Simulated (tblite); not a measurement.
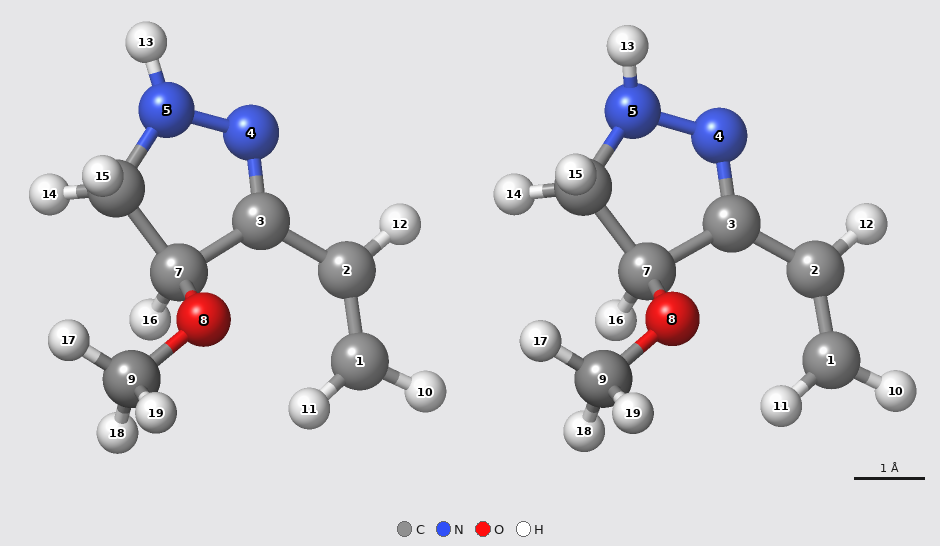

Two geometries of C6H10N2O, drawn at one scale. One is the start of a relaxation, the other its converged end. A ball-and-stick model, seen at a tilt.

Theory: GFN2-xTB geometry optimisation, gas phase (tblite). 

### Which of the two is the end point?

The right one is the relaxed one. The atom that moves furthest after the best rigid fit is an H atom (0.26 Å). Largest moves by element: H 0.26 Å, N 0.17 Å, O 0.07 Å, C 0.06 Å. Among the contacts that change: C–C 1.496 → 1.434 Å, C–H 1.098 → 1.076 Å, C–H 1.081 → 1.102 Å, C–O 1.429 → 1.409 Å. Among the angles between lasting bonds that change: C–N–H 126.9° → 119.3°, N–N–H 119.7° → 114.4°, C–N–N 107.1° → 111.3°. After 72 geometry steps the energy has fallen by 23.8 kJ/mol.
